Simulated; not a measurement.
# Neighbours in InGa₃As₄, shell by shell

InGa₃As₄ in the cubic space group P4̄3m; a = 5.778 Å. Cell and atoms were relaxed with r²SCAN.

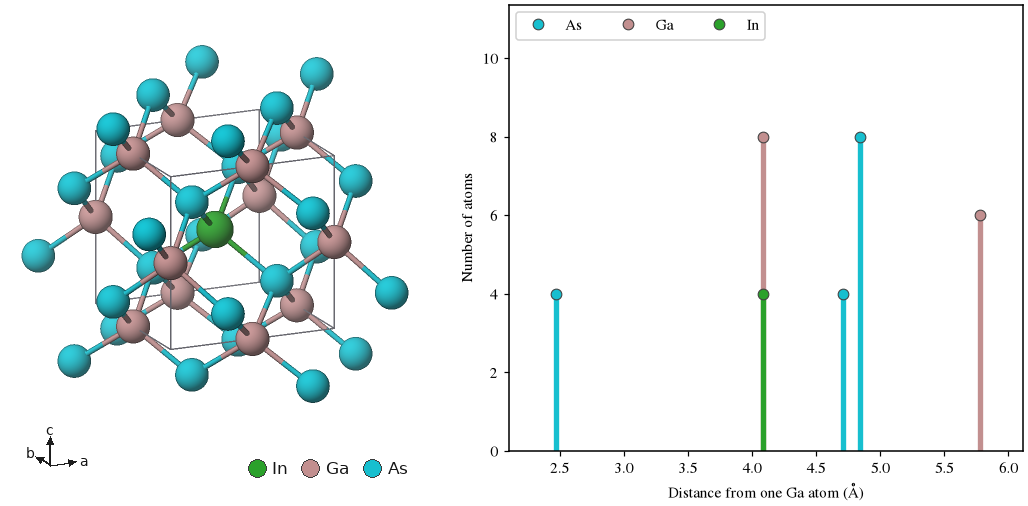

Counting outward from one Ga, the atoms come in shells: 4 As at 2.47 Å, 8 Ga at 4.09 Å, 4 In at 4.09 Å and 4 As at 4.71 Å. A pair distribution function has its peaks at these distances, each broadened by the atoms' motion. The nearest other Ga atoms lie 4.09 Å away, 1.65 times as far as the first shell.

| distance (Å) | element | atoms |
| --- | --- | --- |
| 2.472 | As | 4 |
| 4.086 | Ga | 8 |
| 4.086 | In | 4 |
| 4.708 | As | 4 |
| 4.842 | As | 8 |
| 5.778 | Ga | 6 |

This arrangement was built for the calculation; it isn't taken from a measured crystal.

Measured cost: 48 s on 4 threads of Arm Neoverse V1, shared host (cell relaxation, r2SCAN, InGa3As4, 8 atoms, k-mesh 6×6×6, cutoff 500 eV).
